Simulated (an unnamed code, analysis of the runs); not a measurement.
# Scatterers in a linear Ni chain, part 7 of 7

Which defect blocks the current most, and in which spin?

unnamed code; DFT PBE, plane waves, PAW; relaxation of a chain's period (the session's first sound run).

So far, conductance of the junction (G₀): step 5 (transmission between the leads, 15 atoms) 1.05; step 8 (transmission between the leads, 14 atoms) 0.900.

**11. The open system, 15 atoms**

This step: DFT PBE, plane waves, PAW; transmission of a junction in a chain (unnamed code).

The transmission is computed for this geometry in the same way.

File input.yaml:

```yaml
crystal:
  lattice:
    - [7.5, 0.0, 0.0]
    - [0.0, 7.5, 0.0]
    - [0.0, 0.0, 31.9162085856]
  atoms:
    - { symbol: Ni, position: [0.5, 0.5, 0.0], spin: 1.11 }
    - { symbol: Ni, position: [0.5, 0.5, 0.0682985], spin: 1.11 }
    - { symbol: Ni, position: [0.5, 0.5, 0.136597001], spin: 1.11 }
    - { symbol: Ni, position: [0.5, 0.5, 0.204895501], spin: 1.11 }
    - { symbol: Ni, position: [0.5, 0.5, 0.2737637977], spin: 1.13 }
    - { symbol: Ni, position: [0.5, 0.5, 0.3424536239], spin: 1.09 }
    - { symbol: Ni, position: [0.5, 0.5, 0.412054576], spin: 0.96 }
    - { symbol: Ni, position: [0.5, 0.5, 0.483348663] }
    - { symbol: Ni, position: [0.5, 0.5, 0.5856660868] }
    - { symbol: Ni, position: [0.5, 0.5, 0.6568433456], spin: 0.96 }
    - { symbol: Ni, position: [0.5, 0.5, 0.7264136278], spin: 1.08 }
    - { symbol: Ni, position: [0.5, 0.5, 0.795104499], spin: 1.11 }
    - { symbol: Ni, position: [0.5, 0.5, 0.863402999], spin: 1.11 }
    - { symbol: Ni, position: [0.5, 0.5, 0.9317015], spin: 1.11 }
    - { symbol: "N", position: [0.5, 0.5, 0.5345012895], spin: -0.12 }
magnetization:
  spin_polarized: true
kpoints:
  mp_grid: { grid: [1, 1, 4] }
scf:
  occupations: { method: fermi_dirac, width: 0.05 }
hamiltonian:
  xc: pbe
output:
  transmission:
    e_range: [-2, 2]
    de: 0.035
    kmesh: [1, 1]
    reduced_basis: true
    leads: [[13, 0]]
  dos: { projected: true, e_range: [-4, 3] }
  write_potential: true
  write_density: true
  volumetric_format: npy
```

The run is started by

```
$ dft run input.yaml --threads 4 --pin off --max-ram 8192MiB --backend cpu --events-out ev --progress --plain --runs-dir out
```

Numbers of over 12 decimals in the logs are rounded to 6 here.

The program printed:

```text
[...]
Crystal: 15 atoms, lattice volume = 1795.287 Å³
Basis set: ecut = 420 eV, 35187 PW (Γ)
Bands: 163, of which v1, the nominal top of the filled ones, is band 129 counted from 1 (128 counted from 0)
Symmetry: 8 space group operations
[...]
k-points: 3 of 4 (time reversal used)
[...]
Starting moments: Σ|m| = 13.11 μB on 13 of 15 sites
[...]
SCF iter   1: F=—  HF=-82079.237312 eV  |F-HF|=—  |Δ(HF+E_count)|=         —  Δρ=2.95e-2 (↑2.95e-2 ↓1.45e-2)  dr2=2.40e1  dr2_m=1.69e0  M=15.071 μB ∫|m|=15.520 μB  β_m=0.30  ethr=3.10e-3  ⟨swp⟩=7.5  Hψ=4359  notcnv=0  defer=9
[...]
SCF iter  33: F=-82100.830877 eV  HF=-82100.830877 eV  |F-HF|=4.38e-8  |Δ(HF+E_count)|=  6.11e-10  Δρ=1.48e-6 (↑1.93e-7 ↓1.48e-6)  dr2=4.87e-8  dr2_m=8.81e-9  M=13.223 μB ∫|m|=14.347 μB  ethr=3.04e-12  ⟨swp⟩=11.7  Hψ=4401  notcnv=0
SCF 1 converged in 33 iterations: F = -82100.830877 eV  dr2 = 4.87e-8
[...]
transmission: 80 of 480 steps passed
transmission: 120 of 480 steps passed
[...]
transmission: 480 of 480 steps passed
Symmetry: 4 space group operations
[...]
SCF iter   3: F=—  HF=-82100.831047 eV  |F-HF|=—  |Δ(HF+E_count)|=   4.63e-3  Δρ=9.86e-4 (↑1.19e-4 ↓9.86e-4)  dr2=4.57e-2  dr2_m=3.68e-3  M=13.229 μB ∫|m|=14.353 μB  ethr=3.89e-7  ⟨swp⟩=1.0  Hψ=2781  notcnv=0
[...]
SCF converged after 33 iterations
Magnetization: 13.2230 μB (135.1115 up, 121.8885 down)
Absolute magnetization: 14.3810 μB (∫|ρ↑−ρ↓|, with the PAW one-centre terms)
[...]
Per-site moments (μB) at R_I (Å): [(1.109884, 0.899180), (1.110394, 0.899180), (1.100578, 0.899180), (1.107217, 0.899180), (1.124582, 0.904332), (1.081926, 0.904332), (0.955859, 0.916327), (-0.020379, 0.673447), (-0.011142, 0.673607), (0.953906, 0.915923), (1.079602, 0.904345), (1.122494, 0.899180), (1.107030, 0.899180), (1.099195, 0.899180), (-0.127767, 0.673447)]
Free energy (F): -82100.830877 eV
[...]
Internal energy: -82100.532671 eV  (E = F + TS)
E sigma→0 (E₀):  -82100.681774 eV
Entropy (-TS):   -0.298207 eV (-19.880 meV/atom)
Fermi energy:    -2.959364 eV
[...]
--- Band table (eV; the first three rows and the last of 6) ---
  k-point 0 ↑: bands = [... 125 lower, -3.8250, -3.7734, -3.6854, -3.6854, -3.6587, -3.6249, -3.6230, -3.5915, ... 30 higher]
  k-point 1 ↑: bands = [... 125 lower, -3.8049, -3.7601, -3.6959, -3.6959, -3.6587, -3.6249, -3.6230, -3.5915, ... 30 higher]
  k-point 2 ↑: bands = [... 125 lower, -3.7664, -3.7438, -3.7135, -3.7135, -3.6587, -3.6249, -3.6230, -3.5915, ... 30 higher]
  k-point 2 ↓: bands = [... 125 lower, -2.8715, -2.8367, -2.8116, -2.7934, -2.7225, -2.6561, -2.5955, -2.5955, ... 30 higher]
--- Transmission ---
  basis      : 497 plane waves across, 40 finite elements along
  points     : 1, standing for a mesh of 1 x 1
[...]
filled         : 5.5 meV over the level at which it is neutral
    channels       : 1.000000e0 up, 5.000000e0 down
[...]
junction   : crystal 0 to crystal 0, 0.40 to 30.14 Å
    transmission   : 9.877873e-1 up, 2.308544e0 down
[...]
conductance    : 2.2492e14 S/m² at 300 K (2.2477e14 on every other energy)
[...]
resistance     : 4.0743e-4 Ω µm² beyond half of each lead's own
```

Run time: 6.2 min. Hardware: 4 threads of Arm Neoverse V1, shared host; peak memory 5.6 GiB.

Numbers from this step:

```
energy at zero smearing                                       : -82100.6818 eV
total moment                                                  : 13.22 μB
absolute moment                                               : 14.38 μB
transmission at the energy nearest the Fermi level, spin up   : 0.9878
transmission at the energy nearest the Fermi level, spin down : 2.309
step of the lead's Hamiltonian                                : 17.8 meV
conductance of the junction                                   : 1.633 G₀
```

Table of transmission by energy, zero at the Fermi level:

```csv
energy (eV),spin up,spin down
-2.000,2.32,0.540
-1.790,2.70,0.884
-1.615,2.78,1.32
-1.545,2.79,1.36
-1.405,2.40,1.18
-1.195,2.41,0.869
-0.985,2.90,1.09
-0.810,2.23,1.71
-0.600,0.0925,2.17
-0.390,0.254,2.07
-0.215,0.673,2.16
-0.040,1.000,2.31
-0.005,0.988,2.31
0.205,0.732,2.14
0.415,0.540,2.17
0.590,0.446,0.977
0.800,0.373,0.461
1.010,0.324,0.362
1.185,0.295,0.312
1.395,0.268,0.273
1.605,0.246,0.246
1.815,0.228,0.225
```

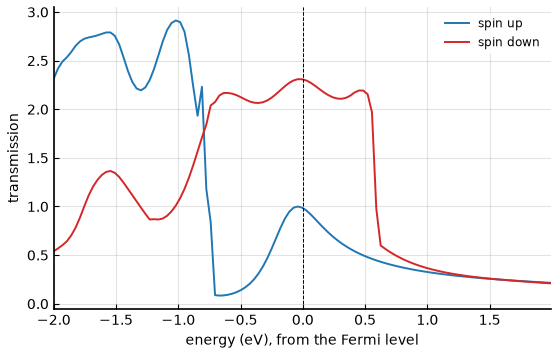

Transmission against energy.

Open channels of the lead against energy, zero at the Fermi level:

```csv
energy (eV),spin up,spin down
-2.0000,3,1
-1.7550,5,3
-1.5100,5,3
-1.2650,6,3
-0.9850,5,4
-0.7400,3,5
-0.4950,1,5
-0.2500,1,6
-0.0050,1,5
0.2400,1,4
0.4850,1,3
0.7650,1,1
1.0100,1,1
1.2550,1,1
1.5000,1,1
1.7450,1,1
```

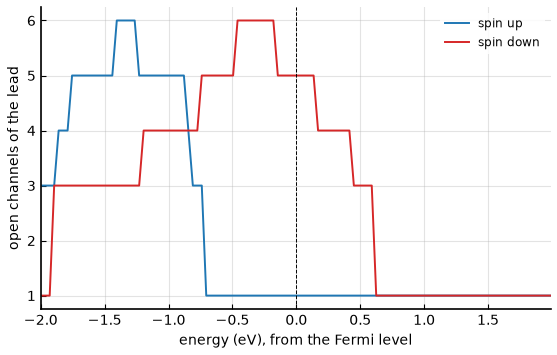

Open channels of the lead, plotted against energy.

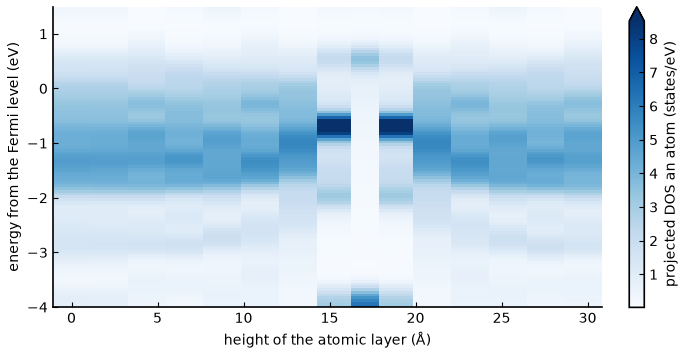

Projected DOS an atom over height of the atomic layer and energy from the Fermi level. Layers: Ni Ni Ni Ni Ni Ni Ni Ni N Ni Ni Ni Ni Ni Ni (hydrogen named only where alone); broadened by a Gaussian of 0.15 eV, since few k-points sample the long cell.

The conductance is 1.63 G₀, with 1 spin-up and 5 spin-down channels open in the lead. The lead's Hamiltonian steps by 17.8 meV, which the program lets pass, though it counts in the error estimate.

**12. Conductance and thermopower from T(E), 15 atoms**

This step: Landauer integrals over the computed T(E), interpolated linearly between its energies (analysis of the runs above).

Numbers from this step:

* conductance at 300 K, interpolated from T(E): 1.632 G₀
* thermopower at 300 K: 1.539 μV/K
* Lorenz number over L0: 0.9759
* spin polarisation of the transmission: -40.22 %

T(E) held rigid; rough near sharp steps of T(E). Conductance at 300 K against shift of the leads' level:

```csv
shift of the leads' level (eV),conductance at 300 K (G₀)
-1.6,2.05
-1.4,1.79
-1.2,1.65
-1.0,1.96
-0.8,1.69
-0.6,1.13
-0.4,1.16
-0.2,1.44
0.0,1.63
0.2,1.45
0.4,1.35
0.6,0.764
0.8,0.418
1.0,0.347
1.2,0.301
1.4,0.270
1.6,0.247
```

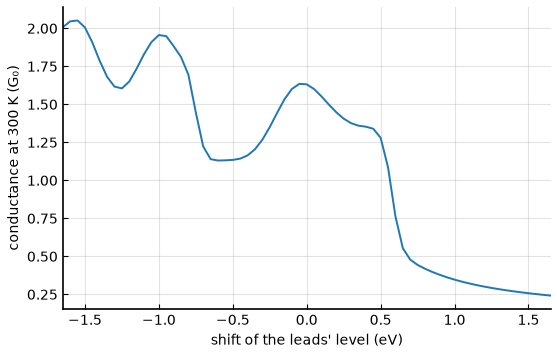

Conductance at 300 K, plotted against shift of the leads' level.

T(E) held rigid; rough near sharp steps of T(E). Thermopower at 300 K against shift of the leads' level:

```csv
shift of the leads' level (eV),thermopower at 300 K (μV/K)
-1.50,5.26
-1.25,-1.49
-1.00,-1.54
-0.75,24.2
-0.50,-0.692
-0.25,-9.62
0.00,1.54
0.25,3.74
0.50,13.7
0.75,10.2
1.00,5.95
1.25,4.25
1.50,3.26
```

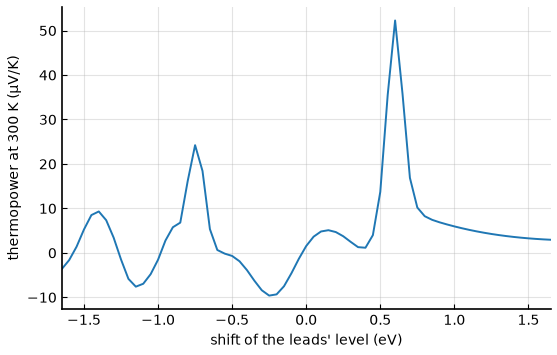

Thermopower at 300 K against shift of the leads' level.

The two levels move by half the bias each and T(E) is held rigid. Table of current from the zero-bias T(E) by bias:

```csv
bias (V),current from the zero-bias T(E) (μA)
0.000,0
0.100,12.6
0.200,25.0
0.300,37.0
0.400,48.5
0.500,59.4
0.600,69.8
0.700,79.9
0.800,89.8
0.900,99.4
1.000,109
1.100,118
1.200,126
1.300,133
1.400,139
1.500,146
1.600,154
1.700,162
1.800,171
1.900,180
2.000,189
```

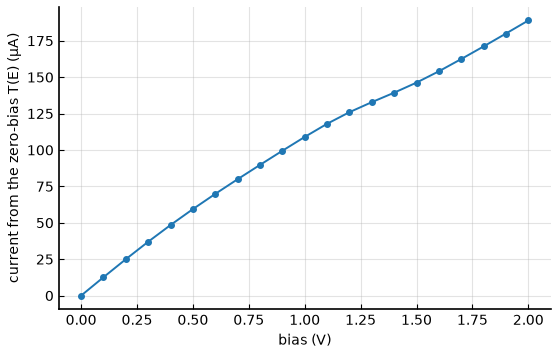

Current from the zero-bias T(E) against bias.

The thermopower is 1.54 μV/K. The Lorenz ratio is 0.98, where the Wiedemann-Franz law gives 1. Moving the level by up to 0.1 eV either way gives -4.6 to 4.8 μV/K.

**13. What came out**

- conductance of the perfect wire: 3.00 G₀
- conductance, O placed at the side, bridge site: 1.05 G₀
- thermopower, O placed at the side, bridge site: -0.728 μV/K
- spin polarisation of T at the Fermi level, O placed at the side, bridge site: -59.7 %
- conductance, two Ni replaced by Si, 3 periods apart: 0.900 G₀
- thermopower, two Ni replaced by Si, 3 periods apart: 3.01 μV/K
- conductance, N set into the chain: 1.63 G₀
- thermopower, N set into the chain: 1.54 μV/K
- spin polarisation of T at the Fermi level, N set into the chain: -40.2 %

**Reading.** The lowest conductance comes with two Ni replaced by Si, 3 periods apart (0.900 G₀) and the highest with N set into the chain (1.63 G₀). With O placed at the side, bridge site, 35 % of the conductance of that run's own lead (3.00 G₀) is left. With two Ni replaced by Si, 3 periods apart, 30 % of the conductance of that run's own lead (3.00 G₀) is left. With N set into the chain, 54 % of the conductance of that run's own lead (3.00 G₀) is left. Transport is coherent and elastic here: the atoms are frozen, so scattering by vibrations plays no part. With O placed at the side, bridge site several atoms of the wire itself moved far in the relaxation, so the changed stretch between the held leads may scatter as well as the defect. Adsorbates are named by the site where they were placed; the distances after each relaxation show where they ended. The free region is short: held atoms still bear up to 0.6 eV/Å after a relaxation, and in that cell it isn't centred on the defect. No search over magnetic orders was made; another may lie lower. In 2 runs the program finds the step of the lead's Hamiltonian too large, so longer leads may change the transmission. The adsorbed O moved by 1.5 Å in the relaxation, so the site named is where it was put. For the perfect chain only parallel moments were started; its antiparallel and spiral orders were not tested. The lead's cell of one atom keeps the chain straight and evenly spaced; a zigzag or dimerised form may lie lower.

[Logs are printed without paths, hosts, clocks, repeated set-up lines and the standing remarks that a program may print on its own settings, such as how far it seeks lower states.]

[Hosts, paths, dates, database ids (printed as entryN), source tags and the programs' standing remarks are cut or masked in the printed files.]
